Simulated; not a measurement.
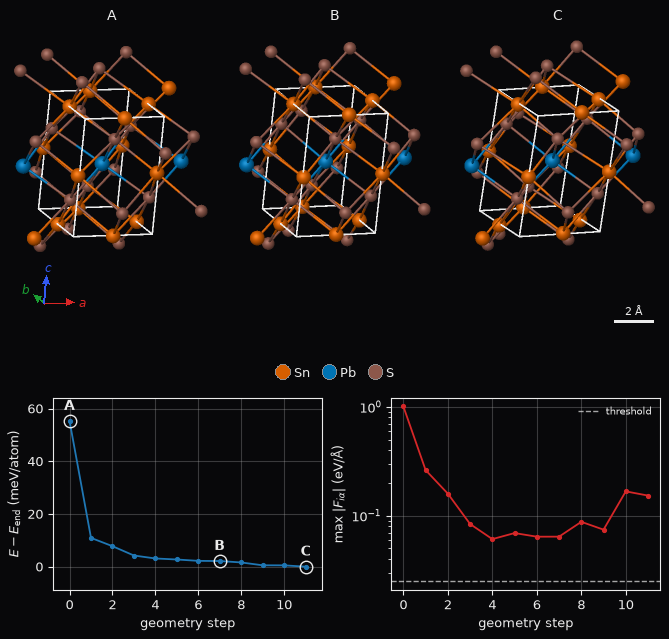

Frames of a relaxation of crystalline Sn3PbS4 (a generated structure, set up in P1) (coarse preliminary run), marked on the history of the run. A ball-and-stick model of the cell of the calculation, seen slightly off an axis.

Method: DFT PBE, scalar-relativistic, plane waves, PAW. Set-up: plane-wave cutoff 420 eV; k-point mesh 6 × 4 × 4; occupations gaussian; smearing width 0.2 eV; no spin polarisation; cell and atoms relaxed; force threshold 0.025 eV/Å; at most 60 steps.

Question: Describe the path.

Answer: The run was cut off at its time limit before the relaxation converged, so the last structure is only a point on the way. Over 11 geometry steps the energy falls by 55.3 meV per atom. The largest force component goes from 1 to 0.15 eV/Å. The pressure goes from 2.16 to −0.34 GPa. An S atom moves most relative to the cell: 0.49 Å along [−3 1 −1]. By element the largest moves are S 0.49 Å, Sn 0.18 Å, Pb 0.14 Å. Cell: a 4.179 → 4.243 Å (+1.5 %), b 7.143 → 7.391 Å (+3.5 %), c 7.126 → 7.385 Å (+3.6 %), α 109.9° → 112.0°, β 90.2° → 85.1°, γ 91.9° → 94.9°. Volume +6.9 %. Among the contacts that change: S–Sn 2.862 → 3.449 Å, S–Sn 2.887 → 3.461 Å, Pb–S 2.835 → 3.395 Å, S–Sn 3.063 → 3.452 Å. Bond angles that change, for instance: Sn–S–Sn 85.4° → 96.3°, Sn–S–Pb 87.7° → 96.9°, S–Sn–S 98.3° → 89.2°. The space group stays P1 (No. 1). From step 0 to 7: an S atom moves most (0.31 Å), volume +3.6 %, energy −53.1 meV per atom. From step 7 to 11: an S atom moves most (0.25 Å), volume +3.2 %, energy −2.1 meV per atom.

| step | E − E(0), meV/atom | largest force component, eV/Å | pressure, GPa | volume, Å³/atom |
| --- | --- | --- | --- | --- |
| 0 | 0.00 | 1.0089 | 2.16 | 24.989 |
| 1 | -44.35 | 0.2624 | -0.36 | 25.792 |
| 2 | -47.49 | 0.1594 | -0.10 | 25.803 |
| 3 | -51.03 | 0.0839 | 0.09 | 25.861 |
| 4 | -52.15 | 0.0610 | -0.15 | 25.924 |
| 5 | -52.54 | 0.0693 | 0.26 | 25.788 |
| 6 | -53.06 | 0.0642 | 0.07 | 25.878 |
| 7 | -53.13 | 0.0642 | 0.09 | 25.882 |
| 8 | -53.66 | 0.0879 | 0.35 | 26.170 |
| 9 | -54.74 | 0.0745 | 0.11 | 26.436 |
| 10 | -54.76 | 0.1674 | 0.22 | 27.018 |
| 11 | -55.27 | 0.1531 | -0.34 | 26.705 |

Timing: the PBE cell relaxation behind this (8 atoms in its input) was stopped at its time limit after 8.6 min of wall time on one thread of Intel Xeon Platinum 8259CL (Skylake/Cascade Lake), with a peak memory of 0.77 GiB. Launch command: `dft run input.yaml --threads 1 --pin off --max-ram 2560MiB --backend cpu --events-out ev --progress --plain --runs-dir out`. The host was shared with other jobs. The program was a development build.
